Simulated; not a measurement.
## CuReS$_{2}$: single-point calculation (part 1 of 2)

The run: single-point calculation of CuReS$_{2}$ (4 atoms in the cell). Method and program: DFT LDA+U+J, scalar-relativistic, plane waves, PAW, U = 4 eV, J = 0.9 eV on Re atom 2 d, spin-polarised.

The structure was built on a prototype by a generator; it need not be a known phase. It belongs to a series of runs on one base structure; here: ferromagnetic start, free, default search. Figures and captions count atoms from 1; the log counts them from 0 in places.

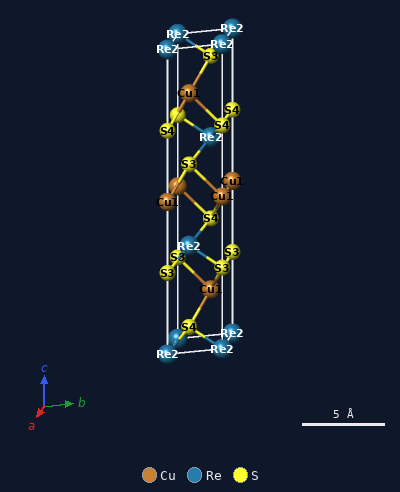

Fig. 1: The structure (ball-and-stick view of the cell 3 times as large as that of the calculation, set on its symmetry axes, seen slightly off an axis; atoms are numbered from 1 in the order of the input). An atom can appear more than once, as a periodic image.

Input file
```yaml
crystal:
  lattice:
    - [1.78817243, 1.03240184, 6.49174829]
    - [-1.78817243, 1.03240184, 6.49174829]
    - [0.0, -2.06480367, 6.49174829]
  atoms:
    - { symbol: Cu, position: [0.5, 0.5, 0.5] }
    - { symbol: Re, position: [0.0, 0.0, 0.0], spin: 4.0 }
    - { symbol: S, position: [0.2667, 0.2667, 0.2667] }
    - { symbol: S, position: [0.7333, 0.7333, 0.7333] }
basis:
  ecutwfc: 420
  ecutrho_ratio: 4
kpoints:
  mp_grid: { grid: [6, 6, 6] }
hamiltonian:
  xc: lda
  hubbard: { sites: [{ site: 1, l: d, u: 4.0, j: 0.9 }], double_counting: amf }
scf:
  occupations: { method: gaussian, width: 0.05 }
output:
  forces: true
  stress: true
  eigenvalues: true
  populations: true
  hubbard: { sites: [{ site: 1, l: d }] }
magnetization:
  spin_polarized: true
```

Launched with:
```bash
dft run input.yaml --threads 2 --pin off --max-ram 3072MiB --backend cpu --events-out ev --progress --plain --runs-dir out
```

Log
```
basis.fft_grid_basis auto: the FFT boxes are laid along the combinations [[1, 0, -1], [0, 1, -1], [0, 0, 1]] of the cell's own vectors, 3.576, 3.576 and 6.812 Å long. The dense box has 24×24×48 points. Along the cell's own vectors, as sized, it would have 48×48×48, 4.00 times as many. Of the 12 symmetry operations that the crystal satisfies within crystal.symmetry.tolerance (time reversal apart; of a slab, those that keep its plane) the dense box along the cell's own vectors carries 12, and the one as laid loses 8 of those. basis.fft_grid_basis: typed keeps the cell's own vectors: state it where this run's energies or levels are differenced outside the engine with another run's, or held beside a run that keeps those vectors.
Cu: projections on atomic orbitals take those of the free atom [Ne] 3s2 3p6 3d10 4s1, of charge +0.00 (hamiltonian.pseudopotentials.projection_atoms); the dataset's partial waves leave at most 2.0e-6 of an orbital's norm unspanned inside its sphere
Re: projections on atomic orbitals take those of the free atom [Kr 4d10 4f14] 5s2 5p6 5d5 6s2, of charge +0.00 (hamiltonian.pseudopotentials.projection_atoms); the dataset's partial waves leave at most 7.1e-5 of an orbital's norm unspanned inside its sphere
S: projections on atomic orbitals take those of the free atom [Ne] 3s2 3p4, of charge +0.00 (hamiltonian.pseudopotentials.projection_atoms); the dataset's partial waves leave at most 1.6e-7 of an orbital's norm unspanned inside its sphere
Engine: dft, x86_64-unknown-linux-gnu
Pseudopotentials: kind: paw
Pseudopotential: Cu, paw, valence charge 19, recommended cutoff 420 eV (normal), Cu.paw
Pseudopotential: Re, paw, valence charge 15, recommended cutoff 420 eV (normal), Re.paw
Pseudopotential: S, paw, valence charge 6, recommended cutoff 420 eV (normal), S.paw
Functional definition: SPW92
  exchange = slater_x
  correlation = pw_c
Crystal: 4 atoms, lattice volume = 71.907 Å³
Basis set: ecut = 420 eV, 1401 PW (Γ), FFT grids on a1−a3, a2−a3, a3
Bands: 30, of which v1, the nominal top of the filled ones, is band 23 counted from 1 (22 counted from 0)
Symmetry: 12 space group operations
Space group: R-3m (ITA 166), of the structure as read, at distance tolerance 4.2e-5 Å
Magnetic group: BNS 166.97 (UNI 1327), of the structure as read, at distance tolerance 4.2e-5 Å
k-points: 32 of 216
Non-local potential: Cu, projectors of the file, l = 0: 3, l = 1: 2, l = 2: 3, l = 3: 1
Non-local potential: Re, projectors of the file, l = 0: 3, l = 1: 2, l = 2: 2, l = 3: 1
Non-local potential: S, projectors of the file, l = 0: 2, l = 1: 2, l = 2: 2
PAW form: soft (Blöchl's): semilocal exchange-correlation on the pseudo side does not see the compensation charge
PAW frozen core: Cu, regenerated for the run's functional, and the local potential with it (the file was generated under x = pbe(κ = 0.804, μ = 0.2195149727645171), c = pbe(β = 0.06672455060314922))
PAW frozen core: Re, regenerated for the run's functional, and the local potential with it (the file was generated under x = pbe(κ = 0.804, μ = 0.2195149727645171), c = pbe(β = 0.06672455060314922))
PAW frozen core: S, regenerated for the run's functional, and the local potential with it (the file was generated under x = pbe(κ = 0.804, μ = 0.2195149727645171), c = pbe(β = 0.06672455060314922))
PAW one-centre angular grid: Cu, 590 points (default); XC on 64 Gauss nodes
PAW one-centre angular grid: Re, 590 points (default); XC on 64 Gauss nodes
PAW one-centre angular grid: S, 110 points (default); XC on 64 Gauss nodes
Initial density: superposition of atomic densities (chi_scale 0.1, normalization cell)
Starting moments: Σ|m| = 4 μB on 1 of 4 sites
Initial wavefunctions: pseudopotential atomic-orbital guess
Functional: x = slater, c = lda
SCF iter   1: F=—  HF=-18901.615935 eV  |F-HF|=—  |Δ(HF+E_count)|=         —  Δρ=1.55e-1 (↑1.25e-1 ↓1.55e-1)  dr2=5.04e1  dr2_m=4.33e0  M=1.224 μB ∫|m|=1.367 μB  β_m=0.30  ethr=3.10e-3  ⟨swp⟩=5.4  Hψ=7803  notcnv=0
preconditioner: auto → Kerker (q_TF=auto, 2.533 Å⁻¹)  [metal: Δε(μ)=0.010 eV  Ē_g=7.700 eV  σ=0.050 eV  W_gap=0.12  n_scr=22 (ndim 8)  ℏωp=24.0 eV  f_vac=0.000  D(μ)=12.40/eV (n_scr^D=214)]
spin=Collinear: Kerker preconditioning applied to the charge; magnetization (m = ρ↑ − ρ↓) channel mixes plain (no charge-response kernel on spin).
SCF iter   2: F=—  HF=-18903.259262 eV  |F-HF|=—  |Δ(HF+E_count)|=    1.64e0  Δρ=9.02e-2 (↑9.02e-2 ↓8.04e-2)  dr2=7.28e0  dr2_m=1.73e0  M=1.696 μB ∫|m|=1.734 μB  β_m=0.30  ethr=3.10e-3  ⟨swp⟩=3.1  Hψ=5242  notcnv=0  defer=90
SCF iter   3: F=—  HF=-18901.259589 eV  |F-HF|=—  |Δ(HF+E_count)|=    2.00e0  Δρ=4.95e-2 (↑4.95e-2 ↓4.02e-2)  dr2=1.12e0  dr2_m=8.80e-1  M=1.725 μB ∫|m|=1.736 μB  β_m=0.30  ethr=3.10e-3  ⟨swp⟩=2.0  Hψ=4239  notcnv=0  defer=113
SCF iter   4: F=—  HF=-18901.331893 eV  |F-HF|=—  |Δ(HF+E_count)|=   7.23e-2  Δρ=3.26e-2 (↑3.05e-2 ↓3.26e-2)  dr2=9.70e-1  dr2_m=4.60e-1  M=1.736 μB ∫|m|=1.739 μB  β_m=0.30  ethr=2.43e-3  ⟨swp⟩=2.0  Hψ=4239  notcnv=0  defer=116
SCF iter   5: F=—  HF=-18901.293541 eV  |F-HF|=—  |Δ(HF+E_count)|=   3.84e-2  Δρ=2.04e-2 (↑1.84e-2 ↓2.04e-2)  dr2=4.66e-2  dr2_m=2.40e-1  M=1.727 μB ∫|m|=1.729 μB  β_m=0.30  ethr=2.11e-3  ⟨swp⟩=2.0  Hψ=3186  notcnv=0  defer=112
SCF iter   6: F=—  HF=-18901.358000 eV  |F-HF|=—  |Δ(HF+E_count)|=   6.45e-2  Δρ=1.53e-2 (↑1.34e-2 ↓1.53e-2)  dr2=5.00e-2  dr2_m=1.30e-1  M=1.733 μB ∫|m|=1.734 μB  β_m=0.30  ethr=1.01e-4  ⟨swp⟩=2.0  Hψ=2743  notcnv=0  defer=112
SCF iter   7: F=—  HF=-18901.380570 eV  |F-HF|=—  |Δ(HF+E_count)|=   2.26e-2  Δρ=1.05e-2 (↑1.03e-2 ↓1.05e-2)  dr2=1.72e-3  dr2_m=7.05e-2  M=1.730 μB ∫|m|=1.732 μB  β_m=0.30  ethr=1.01e-4  ⟨swp⟩=2.0  Hψ=3086  notcnv=0  defer=114
Mixer restart at iter 7: flushing history
spin-set hold released at iteration 7 (site moments contracting): the magnetisation degrees of freedom join the quasi-Newton model from the next iteration; the mixer history was flushed
SCF iter   8: F=—  HF=-18901.404707 eV  |F-HF|=—  |Δ(HF+E_count)|=   2.41e-2  Δρ=7.91e-3 (↑7.64e-3 ↓7.91e-3)  dr2=1.56e-3  dr2_m=3.93e-2  M=1.734 μB ∫|m|=1.736 μB  β_m=0.65  ethr=3.74e-6  ⟨swp⟩=2.0  Hψ=2673  notcnv=0  defer=114
SCF iter   9: F=—  HF=-18901.457102 eV  |F-HF|=—  |Δ(HF+E_count)|=   5.24e-2  Δρ=3.39e-3 (↑2.40e-3 ↓3.39e-3)  dr2=9.26e-3  dr2_m=1.63e-3  M=1.744 μB ∫|m|=1.754 μB  β_m=0.73  ethr=3.39e-6  ⟨swp⟩=2.8  Hψ=3747  notcnv=0  defer=114
SCF iter  10: F=—  HF=-18901.463293 eV  |F-HF|=—  |Δ(HF+E_count)|=   6.19e-3  Δρ=3.15e-3 (↑1.56e-3 ↓3.15e-3)  dr2=7.23e-3  dr2_m=1.32e-3  M=1.745 μB ∫|m|=1.756 μB  β_m=0.86  ethr=3.39e-6  ⟨swp⟩=2.1  Hψ=3784  notcnv=0  defer=113
SCF iter  11: F=—  HF=-18901.485880 eV  |F-HF|=—  |Δ(HF+E_count)|=   2.26e-2  Δρ=2.44e-3 (↑9.12e-4 ↓2.44e-3)  dr2=2.16e-3  dr2_m=1.51e-3  M=1.708 μB ∫|m|=1.721 μB  β_m=0.93  ethr=3.39e-6  ⟨swp⟩=2.1  Hψ=3829  notcnv=0  defer=113
SCF iter  12: F=—  HF=-18901.499438 eV  |F-HF|=—  |Δ(HF+E_count)|=   1.36e-2  Δρ=1.94e-3 (↑9.22e-4 ↓1.94e-3)  dr2=8.12e-4  dr2_m=1.20e-3  M=1.674 μB ∫|m|=1.690 μB  β_m=0.37  ethr=3.39e-6  ⟨swp⟩=2.0  Hψ=3052  notcnv=0  defer=113
SCF iter  13: F=—  HF=-18901.512168 eV  |F-HF|=—  |Δ(HF+E_count)|=   1.27e-2  Δρ=1.24e-3 (↑9.20e-4 ↓1.24e-3)  dr2=2.50e-4  dr2_m=7.06e-4  M=1.613 μB ∫|m|=1.644 μB  β_m=0.98  ethr=1.77e-6  ⟨swp⟩=2.1  Hψ=3178  notcnv=0  defer=113
SCF iter  14: F=—  HF=-18901.517986 eV  |F-HF|=—  |Δ(HF+E_count)|=   5.82e-3  Δρ=5.13e-4 (↑4.57e-4 ↓5.13e-4)  dr2=4.57e-4  dr2_m=4.49e-5  M=1.545 μB ∫|m|=1.615 μB  β_m=0.97  ethr=5.44e-7  ⟨swp⟩=2.7  Hψ=3747  notcnv=0  defer=113
SCF iter  15: F=—  HF=-18901.517293 eV  |F-HF|=—  |Δ(HF+E_count)|=   6.93e-4  Δρ=9.78e-4 (↑4.37e-4 ↓9.78e-4)  dr2=1.14e-3  dr2_m=7.56e-5  M=1.507 μB ∫|m|=1.605 μB  β_m=0.98  ethr=5.44e-7  ⟨swp⟩=2.2  Hψ=3462  notcnv=0  defer=115  recentre
SCF iter  16: F=—  HF=-18901.517685 eV  |F-HF|=—  |Δ(HF+E_count)|=   3.92e-4  Δρ=6.41e-4 (↑3.65e-4 ↓6.41e-4)  dr2=3.70e-4  dr2_m=4.04e-5  M=1.561 μB ∫|m|=1.623 μB  β_m=0.79  ethr=5.44e-7  ⟨swp⟩=2.5  Hψ=3382  notcnv=0  defer=115
SCF iter  17: F=—  HF=-18901.518039 eV  |F-HF|=—  |Δ(HF+E_count)|=   3.54e-4  Δρ=3.32e-4 (↑1.24e-4 ↓3.32e-4)  dr2=8.10e-5  dr2_m=1.11e-5  M=1.551 μB ∫|m|=1.620 μB  β_m=0.90  ethr=5.44e-7  ⟨swp⟩=2.0  Hψ=2820  notcnv=0  defer=115
SCF iter  18: F=—  HF=-18901.518212 eV  |F-HF|=—  |Δ(HF+E_count)|=   1.73e-4  Δρ=5.01e-5 (↑2.55e-5 ↓5.01e-5)  dr2=3.49e-6  dr2_m=3.57e-7  M=1.536 μB ∫|m|=1.615 μB  β_m=0.95  ethr=1.76e-7  ⟨swp⟩=2.0  Hψ=2923  notcnv=0  defer=115
SCF iter  19: F=—  HF=-18901.518214 eV  |F-HF|=—  |Δ(HF+E_count)|=   2.08e-6  Δρ=1.03e-5 (↑1.03e-5 ↓8.04e-6)  dr2=1.75e-7  dr2_m=1.74e-8  M=1.537 μB ∫|m|=1.615 μB  β_m=0.97  ethr=7.60e-9  ⟨swp⟩=2.0  Hψ=2693  notcnv=0  defer=115
iter 20 did not close the SCF: its close was put off for a magnetic moment that had not settled (scf_convergence_deferred on its scf_iter line)
SCF iter  20: F=-18901.518214 eV  HF=-18901.518214 eV  |F-HF|=3.68e-8  |Δ(HF+E_count)|=   1.49e-8  Δρ=6.22e-6 (↑5.08e-6 ↓6.22e-6)  dr2=5.94e-8  dr2_m=5.85e-9  M=1.537 μB ∫|m|=1.615 μB  β_m=0.99  ethr=2.17e-10  ⟨swp⟩=9.4  Hψ=7407  notcnv=0
SCF iter  21: F=-18901.518214 eV  HF=-18901.518214 eV  |F-HF|=6.44e-10  |Δ(HF+E_count)|=   3.50e-8  Δρ=6.40e-7 (↑6.18e-7 ↓6.40e-7)  dr2=1.31e-9  dr2_m=1.02e-10  M=1.538 μB ∫|m|=1.615 μB  ethr=1.29e-10  ⟨swp⟩=2.0  Hψ=6129  notcnv=0
SCF 1 converged in 21 iterations: F = -18901.518214 eV  dr2 = 1.31e-9
  greatest PAW one-centre occupation: 1.000 electrons in one spin orbital (limit 2), on the Cu atom at site 0 (counted from 0), in its partial waves of l = 1
Symmetry: 4 space group operations
k-points: 68 of 216
Initial density: read from a saved state, or passed on in memory by an earlier SCF of this step, an earlier step, the calling program or the single point that the run made first
Starting moments: Σ|m| = 4 μB on 1 of 4 sites; this step starts from the density that it was given
```

Timing: the run behind this (4 atoms in its input) took 79 s of wall time on 2 threads of Intel Xeon 6975P-C (Granite Rapids), with a peak memory of 1.4 GiB. The host was shared, and the program was a development build.
